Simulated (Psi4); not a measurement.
**Geometry relaxation, with input and output: PH3**

- system: PH3
- method: B3LYP/3-21G, RKS, dispersion D3(BJ) (Psi4 1.11)

The geometry comes from this level: PBE0-D4/def2-TZVP.

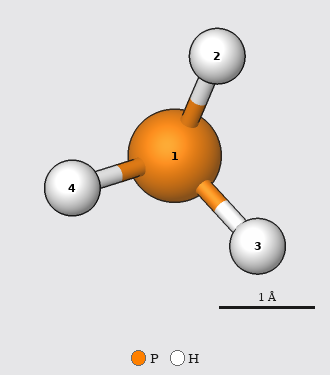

The input geometry (ball-and-stick view, seen at a tilt; atoms are numbered from 1 in the order of the input). Bond lengths as drawn: H–P 1.42 Å.

Summary:

```json
{"quantity": "outcome", "value": "converged"}
{"quantity": "total energy", "value": "−341.396600 hartree"}
{"quantity": "dispersion energy", "value": "−0.002394 hartree"}
{"quantity": "basis functions", "value": "19"}
{"quantity": "HOMO", "value": "−7.38 eV"}
{"quantity": "LUMO", "value": "1.08 eV"}
{"quantity": "dipole moment", "value": "1.32 D"}
{"quantity": "hardware", "value": "1 thread of Intel Xeon (Granite Rapids), 12 GiB of memory available, shared host"}
{"quantity": "wall time", "value": "7.2 s"}
{"quantity": "peak memory", "value": "0.33 GiB"}
```

The input (run_ase.py):
```python
import numpy as np
from ase.calculators.psi4 import Psi4
from ase import Atoms
from ase.optimize import BFGSLineSearch

a = Atoms(['P', 'H', 'H', 'H'], positions=[
    [0.346000, -0.326500, -0.332800],
    [0.630900, -0.034000, 1.027000],
    [-1.005500, -0.663000, -0.057200],
    [0.028700, 1.023500, -0.636900],
])
calc = Psi4(atoms=a, method='b3lyp-d3bj2b', basis='3-21G', memory='1600MB', num_threads=1, charge=0, multiplicity=1, label='calc')
a.calc = calc

opt = BFGSLineSearch(a)
done = opt.run(fmax=0.05, steps=40)
print('converged:', done)
for s, p in zip(a.symbols, a.positions):
    print(f'{s:2s} {p[0]:12.6f} {p[1]:12.6f} {p[2]:12.6f}')
```

Run as:
```bash
python run_ase.py
```

Log:
```
gradient() will perform analytic gradient computation.

   => Loading Basis Set <=

    Name: 3-21G
    Role: ORBITAL
    Keyword: BASIS

   => B3LYP-D3(BJ): Empirical Dispersion <=

        s6 =       1.000000
        s8 =       1.988900
        a1 =       0.398100
        a2 =       4.421100

         ---------------------------------------------------------
                                   SCF
                              RKS Reference
                        1 Threads,   1525 MiB Core
         ---------------------------------------------------------

  ==> Geometry <==

    Molecular point group: c1
    Full point group: C1

    Geometry (in Angstrom), charge = 0, multiplicity = 1:

       Center              X                  Y                   Z               Mass
    ------------   -----------------  -----------------  -----------------  -----------------
         P            0.041485610984    -0.039152711718    -0.039904209635    30.973761998420
         H            0.336418340023     0.255374216337     1.343427236060     1.007825032230
         H           -1.333281177440    -0.386378969521     0.237184291897     1.007825032230
         H           -0.278125776556     1.334295736786    -0.354224553573     1.007825032230

  Running in c1 symmetry.

  Rotational constants: A =      4.30376  B =      4.30354  C =      3.78116 [cm^-1]
  Rotational constants: A = 129023.43503  B = 129017.02121  C = 113356.37401 [MHz]
  Nuclear repulsion =   17.237126355445817

  Charge       = 0
  Multiplicity = 1
  Electrons    = 18
  Nalpha       = 9
  Nbeta        = 9

  ==> Algorithm <==

  SCF Algorithm Type is DF.
  DIIS enabled.
  MOM disabled.
  Fractional occupation disabled.
  Guess Type is SAD.
  Energy threshold   = 1.00e-08
  Density threshold  = 1.00e-08
  Integral threshold = 1.00e-12

  ==> Primary Basis <==

  Basis Set: 3-21G
    Blend: 3-21G
    Number of shells: 13
    Number of basis functions: 19
    Number of Cartesian functions: 19
    Spherical Harmonics?: false
    Max angular momentum: 1

  ==> DFT Potential <==

   => LibXC <=

    Version 7.1.2

   => Composite Functional: B3LYP-D3BJ2B <=

    B3LYP-d3bj2b Hyb-GGA Exchange-Correlation Functional

    Deriv               =              1
    GGA                 =           TRUE
    Meta                =          FALSE

    Exchange Hybrid     =           TRUE
    MP2 Hybrid          =          FALSE

   => Exchange Functionals <=

    0.0800   Slater exchange
    0.7200         Becke 88

   => Exact (HF) Exchange <=

    0.2000               HF

   => Correlation Functionals <=

    0.1900   Vosko, Wilk & Nusair (VWN5_RPA)
    0.8100   Lee, Yang & Parr

   => LibXC Density Thresholds  <==

    XC_HYB_GGA_XC_B3LYP:  1.00E-15

   => Molecular Quadrature <=

    Radial Scheme          =       TREUTLER
    Pruning Scheme         =           NONE
    Nuclear Scheme         =       TREUTLER

    Blocking Scheme        =         OCTREE
    BS radius alpha        =              1
    Pruning alpha          =              1
    Radial Points          =             75
    Spherical Points       =            302
    Total Points           =          87109
    Total Blocks           =            705
    Max Points             =            256
    Max Functions          =             19
    Weights Tolerance      =       1.00E-15

   => Loading Basis Set <=

    Name: (3-21G AUX)
    Role: JKFIT
    Keyword: DF_BASIS_SCF

  ==> Integral Setup <==

  DFHelper Memory: AOs need 0.001 GiB; user supplied 1.074 GiB.
  SCF_SUBTYPE=INCORE selected. In-core MEM_DF algorithm will be used.
  Using in-core AOs.

  ==> MemDFJK: Density-Fitted J/K Matrices <==

    J tasked:                   Yes
    K tasked:                   Yes
    wK tasked:                   No
    Memory [MiB]:              1099
    Algorithm:                 Core
    Schwarz Cutoff:           1E-12
    Mask sparsity (%):       0.0000
    Fitting Condition:        1E-10

   => Auxiliary Basis Set <=

  Basis Set: (3-21G AUX)
    Blend: DEF2-UNIVERSAL-JKFIT
    Number of shells: 56
    Number of basis functions: 215
    Number of Cartesian functions: 215
    Spherical Harmonics?: false
    Max angular momentum: 4

  Cached 100.0% of DFT collocation blocks in 0.044 [GiB].

  Minimum eigenvalue in the overlap matrix is 2.2371799496E-02.
  Reciprocal condition number of the overlap matrix is 6.4866872739E-03.
    Using symmetric orthogonalization.

  ==> Pre-Iterations <==

  SCF Guess: Superposition of Atomic Densities via on-the-fly atomic UHF (no occupation information).

   -------------------------
    Irrep   Nso     Nmo
   -------------------------
     A         19      19
   -------------------------
    Total      19      19
   -------------------------

  ==> Iterations <==

                           Total Energy        Delta E     RMS |[F,P]|

   @DF-RKS iter SAD:  -341.11727993214720   -3.41117e+02   0.00000e+00
   @DF-RKS iter   1:  -341.36079490478494   -2.43515e-01   1.19156e-02 DIIS/ADIIS
   @DF-RKS iter   2:  -341.36789540442322   -7.10050e-03   1.05762e-02 DIIS/ADIIS
   @DF-RKS iter   3:  -341.39659147413283   -2.86961e-02   1.50646e-04 DIIS/ADIIS
   @DF-RKS iter   4:  -341.39659998537411   -8.51124e-06   3.00575e-05 DIIS
   @DF-RKS iter   5:  -341.39660026660522   -2.81231e-07   5.13248e-07 DIIS
   @DF-RKS iter   6:  -341.39660026668548   -8.02629e-11   5.48464e-08 DIIS
   @DF-RKS iter   7:  -341.39660026668628   -7.95808e-13   4.14661e-09 DIIS
  Energy and wave function converged.

  ==> Post-Iterations <==

   Electrons on quadrature grid:
      Ntotal   =   17.9999922014 ; deviation = -7.799e-06

    Orbital Energies [Eh]
    ---------------------

    Doubly Occupied:

       1A    -76.525393     2A     -6.514088     3A     -4.676658
       4A     -4.676658     5A     -4.671193     6A     -0.663195
       7A     -0.392958     8A     -0.392948     9A     -0.271317

    Virtual:

      10A      0.039828    11A      0.039836    12A      0.106660
      13A      0.420198    14A      0.420202    15A      0.449163
      16A      0.560378    17A      0.934218    18A      0.995297
      19A      0.995303

    Final Occupation by Irrep:
              A
    DOCC [     9 ]
    NA   [     9 ]
    NB   [     9 ]

  @DF-RKS Final Energy:  -341.39660026668628

   => Energetics <=

    Nuclear Repulsion Energy =             17.2371263554458167
    One-Electron Energy =                -505.7686261303012429
    Two-Electron Energy =                 166.6935712888633248
    DFT Exchange-Correlation Energy =     -19.5562779714148434
    Empirical Dispersion Energy =          -0.0023938092793269
    VV10 Nonlocal Energy =                  0.0000000000000000
    Total Energy =                       -341.3966002666862778

Computation Completed

Properties will be evaluated at   0.000000,   0.000000,   0.000000 [a0]

Properties computed using the SCF density matrix

 Multipole Moments:

 ------------------------------------------------------------------------------------
     Multipole            Electronic (a.u.)      Nuclear  (a.u.)        Total (a.u.)
 ------------------------------------------------------------------------------------

 L = 1.  Multiply by 2.5417464519 to convert [e a0] to [Debye]
 Dipole X            :          0.9235362           -1.2334326           -0.3098965
 Dipole Y            :         -0.8715897            1.1640719            0.2924822
 Dipole Z            :         -0.8883568            1.1864151            0.2980583
 Magnitude           :                                                    0.5200196

 ------------------------------------------------------------------------------------

	total time  =          1 seconds =       0.02 minutes

         ------------------------------------------------------------
                                   SCF GRAD
         ------------------------------------------------------------

  ==> Geometry <==

    Molecular point group: c1
    Full point group: C1

    Geometry (in Angstrom), charge = 0, multiplicity = 1:

       Center              X                  Y                   Z               Mass
    ------------   -----------------  -----------------  -----------------  -----------------
         P            0.041485610984    -0.039152711718    -0.039904209635    30.973761998420
         H            0.336418340023     0.255374216337     1.343427236060     1.007825032230
         H           -1.333281177440    -0.386378969521     0.237184291897     1.007825032230
         H           -0.278125776556     1.334295736786    -0.354224553573     1.007825032230

  Nuclear repulsion =   17.237126355445817

  ==> Basis Set <==

  Basis Set: 3-21G
    Blend: 3-21G
    Number of shells: 13
    Number of basis functions: 19
    Number of Cartesian functions: 19
    Spherical Harmonics?: false
    Max angular momentum: 1

  ==> DFJKGrad: Density-Fitted SCF Gradients <==

    Gradient:                    1
    J tasked:                  Yes
    K tasked:                  Yes
    wK tasked:                  No
    Integrals threads:           1
    Memory [MiB]:             1144
    Schwarz Cutoff:          1E-12
    Fitting Condition:       1E-10

   => Auxiliary Basis Set <=

  Basis Set: (3-21G AUX)
    Blend: DEF2-UNIVERSAL-JKFIT
    Number of shells: 56
    Number of basis functions: 215
    Number of Cartesian functions: 215
    Spherical Harmonics?: false
    Max angular momentum: 4

  ==> DFT Potential <==

   => LibXC <=

    Version 7.1.2

   => Composite Functional: B3LYP-D3BJ2B <=

    B3LYP-d3bj2b Hyb-GGA Exchange-Correlation Functional

    Deriv               =              1
    GGA                 =           TRUE
    Meta                =          FALSE

    Exchange Hybrid     =           TRUE
    MP2 Hybrid          =          FALSE

   => Exchange Functionals <=

    0.0800   Slater exchange
    0.7200         Becke 88

   => Exact (HF) Exchange <=

    0.2000               HF

   => Correlation Functionals <=

    0.1900   Vosko, Wilk & Nusair (VWN5_RPA)
    0.8100   Lee, Yang & Parr

   => LibXC Density Thresholds  <==

    XC_HYB_GGA_XC_B3LYP:  1.00E-15

   => Molecular Quadrature <=

    Radial Scheme          =       TREUTLER
    Pruning Scheme         =           NONE
    Nuclear Scheme         =       TREUTLER

    Blocking Scheme        =         OCTREE
    BS radius alpha        =              1
    Pruning alpha          =              1
    Radial Points          =             75
    Spherical Points       =            302
    Total Points           =          87109
    Total Blocks           =            705
    Max Points             =            256
    Max Functions          =             19
    Weights Tolerance      =       1.00E-15

  -Total Gradient:
     Atom            X                  Y                   Z
    ------   -----------------  -----------------  -----------------
       1        0.000221771010    -0.000204883216    -0.000218255066
       2       -0.000275247100     0.000104362074    -0.000166068020
       3        0.000161535263     0.000272609522     0.000120219890
       4       -0.000111177166    -0.000173176266     0.000265291854

	total time  =          0 seconds =       0.00 minutes
```

Standard output:
```
Step[ FC]     Time          Energy          fmax
BFGSLineSearch:    0[  0] 20:15:08    -9289.854989       0.6383
BFGSLineSearch:    1[  2] 20:15:11    -9289.871791       0.1462
BFGSLineSearch:    2[  3] 20:15:12    -9289.874677       0.0192
converged: True
P      0.349889    -0.330184    -0.336497
H      0.644821    -0.035657     1.046835
H     -1.024878    -0.677411    -0.059408
H      0.030277     1.043264    -0.650817
```

Trajectory as extended XYZ (Å, eV, eV/Å), 4 frames, from step=0 to step=3:
```
4
Properties=species:S:1:pos:R:3:forces:R:3 step=0 energy=-9289.85506
P     0.3460   -0.3265   -0.3328    0.3807  -0.3597  -0.3649
H     0.6309   -0.0340    1.0270    0.1666   0.0637   0.4810
H    -1.0055   -0.6630   -0.0572   -0.4763  -0.1829   0.0556
H     0.0287    1.0235   -0.6369   -0.0710   0.4791  -0.1716
4
Properties=species:S:1:pos:R:3:forces:R:3 step=1 energy=-9289.77941
P     0.3505   -0.3308   -0.3371   -1.0838   1.0236   1.0402
H     0.6140    0.0041    1.1073   -0.0531  -0.2611  -0.8550
H    -1.0867   -0.6496   -0.0195    0.8555   0.0879  -0.2539
H    -0.0120    1.1031   -0.6219    0.2816  -0.8505   0.0686
4
Properties=species:S:1:pos:R:3:forces:R:3 step=2 energy=-9289.87187
P     0.3473   -0.3277   -0.3340   -0.0871   0.0822   0.0838
H     0.6261   -0.0231    1.0500    0.0843  -0.0377   0.0394
H    -1.0288   -0.6592   -0.0464   -0.0364  -0.0838  -0.0405
H     0.0170    1.0463   -0.6326    0.0393   0.0393  -0.0826
4
Properties=species:S:1:pos:R:3:forces:R:3 step=3 energy=-9289.87475
P     0.3465   -0.3269   -0.3332   -0.0114   0.0105   0.0112
H     0.6414   -0.0324    1.0501    0.0141  -0.0054   0.0085
H    -1.0283   -0.6742   -0.0561   -0.0083  -0.0140  -0.0062
H     0.0268    1.0465   -0.6476    0.0057   0.0089  -0.0136
```

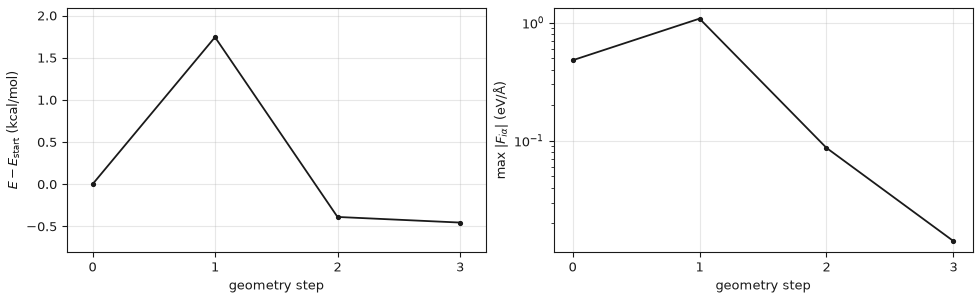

Progress of the relaxation, step by step (steps are counted from 0).

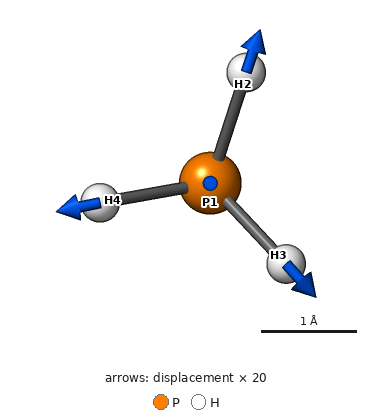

The starting structure with the displacements as blue arrows, magnified 20 times (ball-and-stick view, seen on its broad side). The two geometries are laid on each other by the best rigid fit. The energy falls by 0.45 kcal/mol in 3 geometry steps. Largest force component: 0.48 eV/Å at the start, 0.014 eV/Å at the end. The largest moves after the best rigid fit, 0.024 Å, are those of H2, H3 and H4. By element the largest moves are H 0.024 Å, P 0.007 Å. Distances before and after: P1–H2 1.420 → 1.445 Å. (Atoms are counted from 1 in the order of the input.)

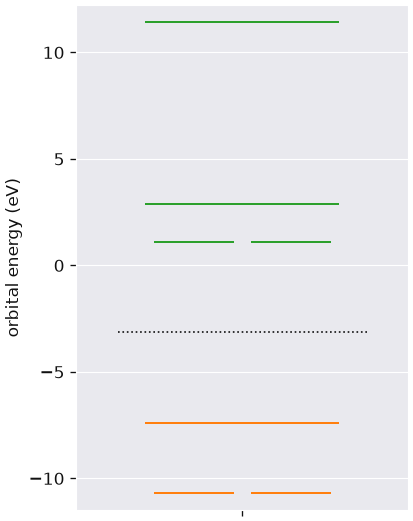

Orbital energies near the frontier; the dotted line parts filled from empty levels, and levels within 0.02 eV of each other stand side by side. Highest filled −7.38 eV, lowest empty 1.08 eV, 8.46 eV apart.
